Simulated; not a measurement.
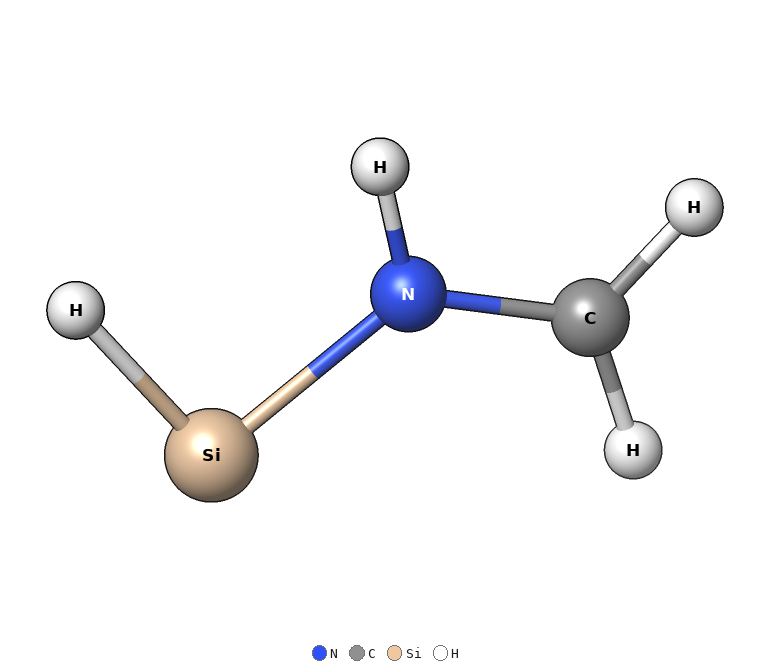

Charge 0, doublet. The geometry was computed by an optimisation with PBE-D4/def2-SVP. No frequency run is at hand to confirm it as a minimum. Properties computed with UKS PBE-D4/def2-SVP.

Question: Give the dispersion correction at this level.

Answer: −11.4 kJ/mol.

Question: Estimate the dipole moment.

Answer: 3.16 D.

Question: Give the ⟨S²⟩ of the determinant at this level.

Answer: 0.758.

Time and hardware: the run behind this (7 atoms in its input) took 18 s on 2 threads of Arm Neoverse N1. The host was shared, and the program was a development build.
